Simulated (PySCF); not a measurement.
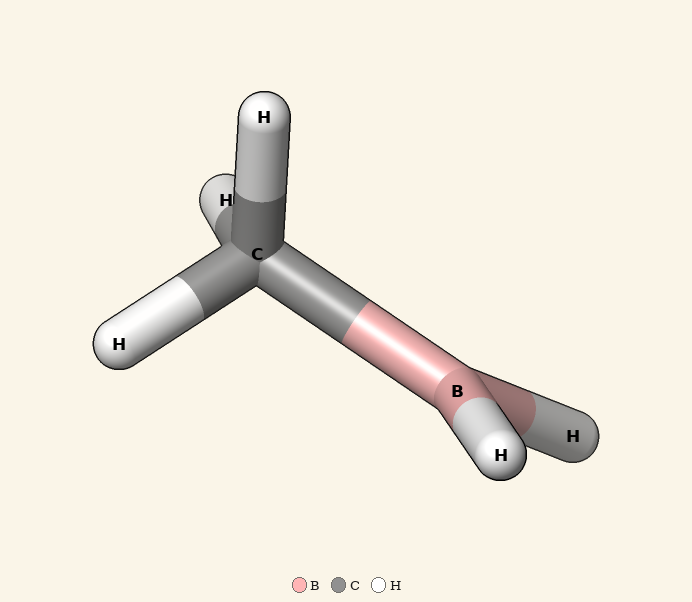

The geometry was computed by an optimisation with PBE0-D3(BJ)/def2-SVP. No frequency run is at hand to confirm it as a minimum. Method: CAM-B3LYP/def2-SVPD in water (IEF-PCM) (PySCF 2.14.0). Excitations: vertical, linear response.

Predict the main results.

The species is CH5B (`BC`).
- dipole moment: 0.86 D
- HOMO energy (Kohn–Sham orbital): −10.39 eV
- LUMO energy (Kohn–Sham orbital): −0.05 eV
- HOMO–LUMO gap: 10.34 eV
- mean static polarisability: 37.9 bohr³
- lowest vertical singlet excitation: 5.81 eV
- its oscillator strength: 0.000
- brightest of the 6 lowest singlets: 8.88 eV
- its oscillator strength: 0.16

The TDDFT CAM-B3LYP/def2-SVPD run behind this (7 atoms in its input) took 2.2 s of wall time on one thread (processor not recorded).
